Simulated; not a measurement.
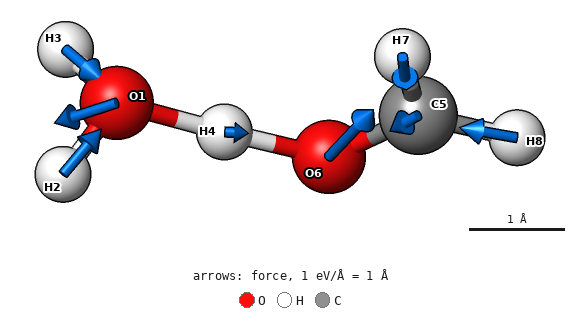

Starting geometry of CH5O2 (charge +1) with the computed forces as blue arrows. Style: ball-and-stick. Shown from a free direction.

The calculation used RKS PBE0-D4/def2-TZVP. (force threshold 0.005 eV/Å; at most 200 steps)

What follows when this structure is relaxed?

Answer. It isn't relaxed: the largest force vector, on O6, is 1.02 eV/Å. The final displacements follow the starting forces only in part (cosine between the two patterns 0.60). After 7 accepted moves (8 points after the start) the energy has fallen by 0.98 kcal/mol. Largest force component: 0.89 eV/Å at the start, 0.0039 eV/Å at the end. The line search rejected the trial step at point 4 of the run, counted from 0. The largest move after the best rigid fit is that of H4, 0.047 Å. Largest moves by element: H 0.047 Å, O 0.032 Å, C 0.009 Å. Near-neighbour distances that change, for instance: H4–O6 1.187 → 1.134 Å, O1–H4 1.246 → 1.281 Å, C5–H7 1.116 → 1.096 Å, C5–H8 1.113 → 1.093 Å. Among the angles between lasting bonds that change: H2–O1–H4 115.6° → 117.9°. The run took 14 s on 2 threads of Arm Neoverse V1, on a shared host.
